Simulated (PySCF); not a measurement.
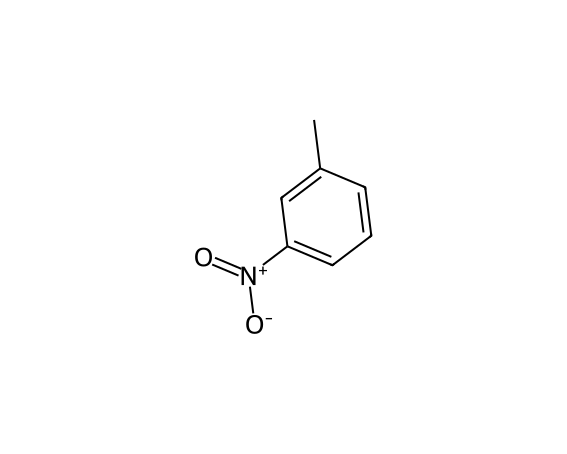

Skeletal drawing of a molecule.

Write the SMILES.

Answer. Cc1cccc([N+](=O)[O-])c1

Give the formula, hydrogens included.

Answer. C7H7NO2.

The parts below concern this one geometry. Atoms keep their numbers from picture to picture. The computed structure is the end point of a PBE0-D3(BJ)/def2-SVP optimisation. No frequency run is at hand to confirm it as a minimum.

### Shape

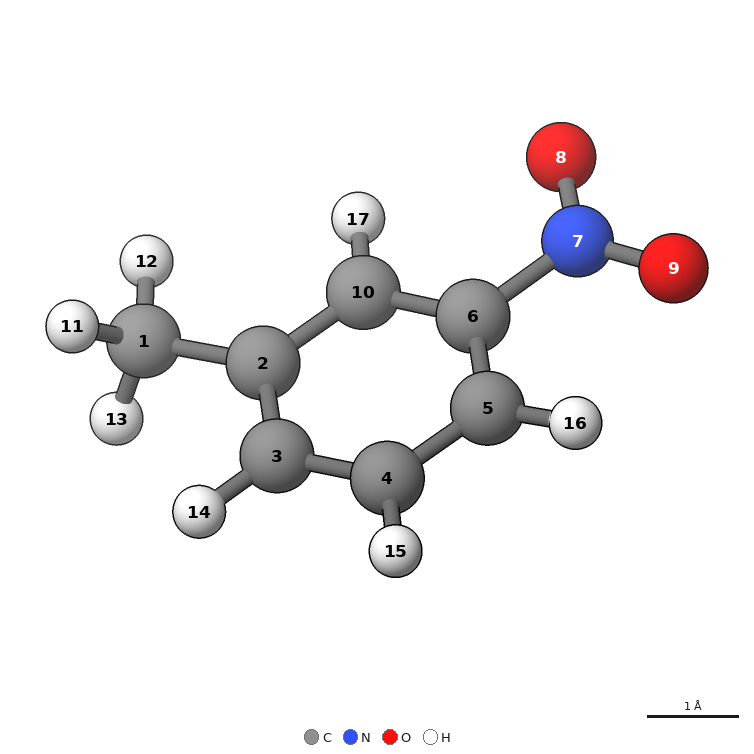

The atoms are numbered. No frequency run is at hand to confirm it as a minimum.

Give these bond angles: C1–C2–C3, C2–C3–C4, C2–C10–H17, C4–C5–C6, C4–C5–H16, C5–C4–H15, C5–C6–N7, C5–C6–C10, C6–C5–H16, C6–C10–H17, N7–C6–C10, O8–N7–O9.

```tsv
angle	degrees
C1–C2–C3	120.7
C2–C3–C4	121.5
C2–C10–H17	121.7
C4–C5–C6	117.9
C4–C5–H16	122.6
C5–C4–H15	119.7
C5–C6–N7	118.8
C5–C6–C10	122.6
C6–C5–H16	119.5
C6–C10–H17	118.7
N7–C6–C10	118.7
O8–N7–O9	125.1
```

### Levels of theory compared

No frequency run is at hand to confirm it as a minimum. Program: PySCF 2.14.0.

Compare HOMO energy (eV), dipole (D) at these levels: CAM-B3LYP/def2-SVPD; CAM-B3LYP/def2-SVPD in acetonitrile (IEF-PCM); CAM-B3LYP/def2-SVPD in chloroform (IEF-PCM); PBE0/pcSseg-1 in acetonitrile (IEF-PCM); PBE0/pcSseg-1 in chloroform (IEF-PCM).

| level | HOMO energy (eV) | dipole (D) |
| --- | --- | --- |
| CAM-B3LYP/def2-SVPD | −8.99 | 5.05 |
| CAM-B3LYP/def2-SVPD in acetonitrile (IEF-PCM) | −8.72 | 6.53 |
| CAM-B3LYP/def2-SVPD in chloroform (IEF-PCM) | −8.78 | 6.13 |
| PBE0/pcSseg-1 in acetonitrile (IEF-PCM) | −7.57 | 6.23 |
| PBE0/pcSseg-1 in chloroform (IEF-PCM) | −7.61 | 5.89 |

### Excitation

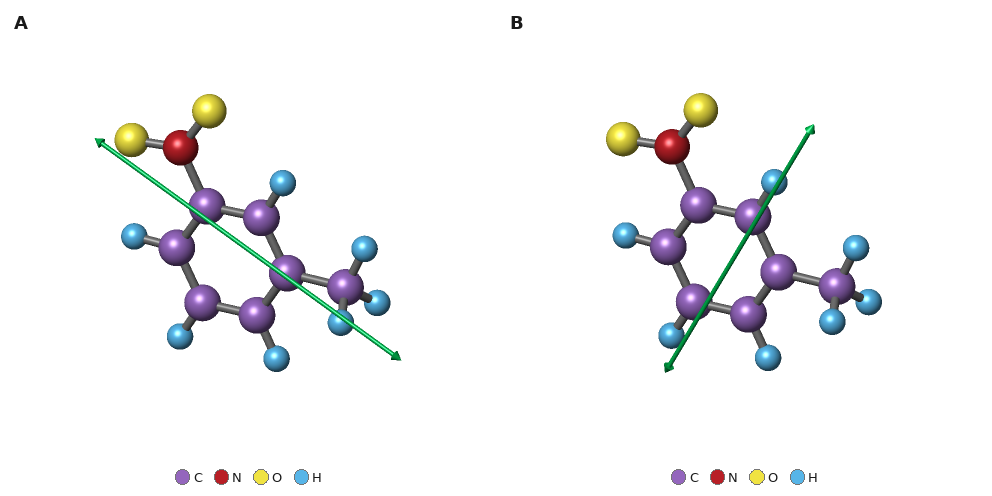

The double arrows show the directions of two transition dipoles from the ground state (lengths mean nothing). No frequency run is at hand to confirm it as a minimum. Method: TDDFT CAM-B3LYP/def2-SVPD, vertical, IEF-PCM chloroform (non-equilibrium linear response), core orbitals frozen in the response (PySCF 2.14.0).

One belongs to singlet state 2 and one to singlet state 5. Which is which?

Answer. A: state 5, 6.10 eV (203 nm), oscillator strength 0.062, of mixed character, with the largest part HOMO−1 → LUMO+1 (weight 0.33).
B: state 2, 4.40 eV (282 nm), oscillator strength 0.048, mainly HOMO → LUMO (weight 0.90).

### Ring current

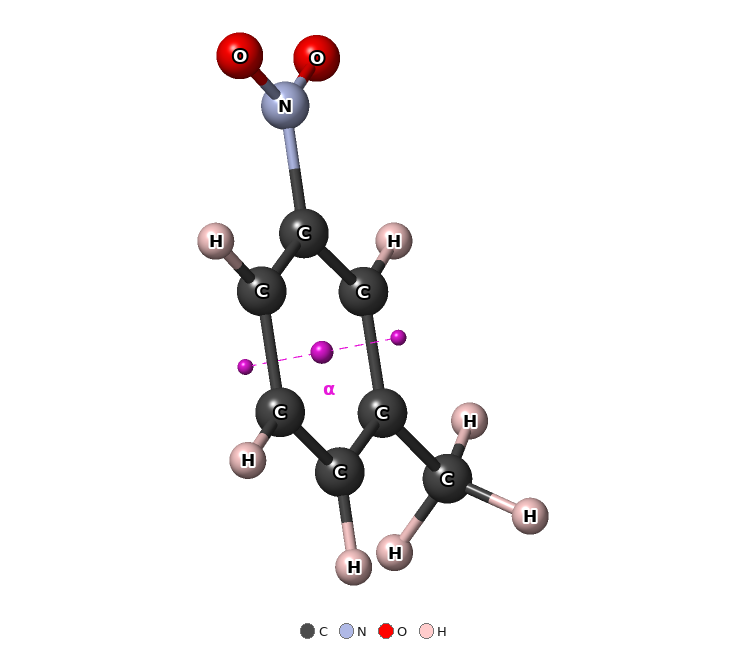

The small points mark where nucleus-independent chemical shifts (NICS) were computed: at the centre of each lettered ring and 1 Å above and below it. No frequency run is at hand to confirm it as a minimum. Properties computed with GIAO PBE0/pcSseg-1 NMR shielding, non-relativistic, IEF-PCM chloroform (PySCF 2.14.0).

Give NICS(0), NICS(1) and the out-of-plane component NICS(1)zz for each ring (means of the two sides).

| ring | members | NICS(0) | NICS(1) | NICS(1)zz |
| --- | --- | --- | --- | --- |
| α | C6 | −9.2 | −11.2 | −26.8 |

Values in ppm.

What do the values say about the ring currents?

Answer. Ring α: diatropic, as in an aromatic ring. NICS is one index among several.

Wall times with 17 atoms in the input: PBE0/pcSseg-1 NMR shielding (2 runs), 30 to 33 s each; TDDFT CAM-B3LYP/def2-SVPD (3 runs), 60 to 73 s each; PBE0-D3(BJ)/def2-SVP geometry optimisation, 1.7 min. They ran on one thread of Intel Xeon Platinum 8488C. This isn't a like-for-like benchmark. The hosts were shared, so the times are rough.
